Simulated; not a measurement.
# WSi₂N₄ monolayer: electron bands

WSi₂N₄ monolayer, a = 2.890 Å in the plane. These bands were computed with PBE (a plane-wave cutoff of 420 eV and 18 × 18 × 1 k-points). Zero is the top of the valence band.

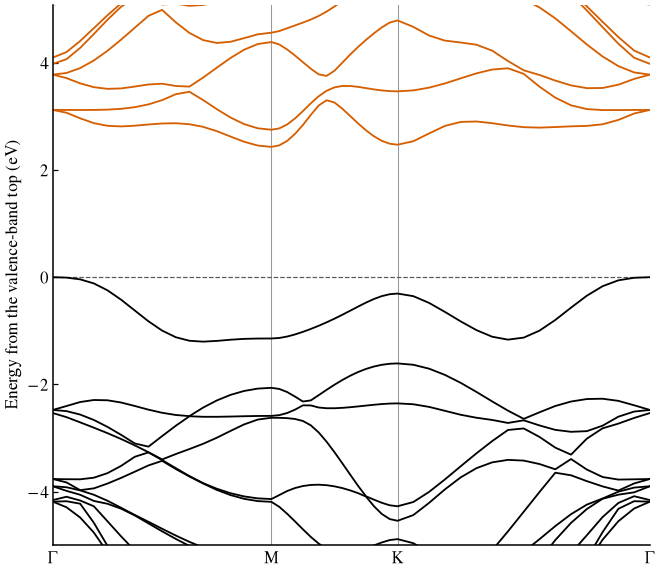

On the lines shown, the highest filled state is at Γ, the lowest empty one at M. The gap between them is 2.43 eV and indirect; the smallest vertical gap is 2.78 eV, at K. The uppermost valence band stands alone and spans 1.2 eV. PBE as a rule gives too small a gap, so the measured one is probably larger. Spin–orbit coupling is left out.

```
point  highest filled (eV)  lowest empty (eV)  difference (eV)
    Γ                 0.00               3.12             3.12
    M                −1.14               2.43             3.57
    K                −0.31               2.47             2.78
```

The run (SCF, bands and DOS, PBE-D3(BJ), Si2WN4, 7 atoms, k-mesh 18×18×1, cutoff 420 eV) took 21 s on 2 threads of Arm Neoverse V2, shared host.
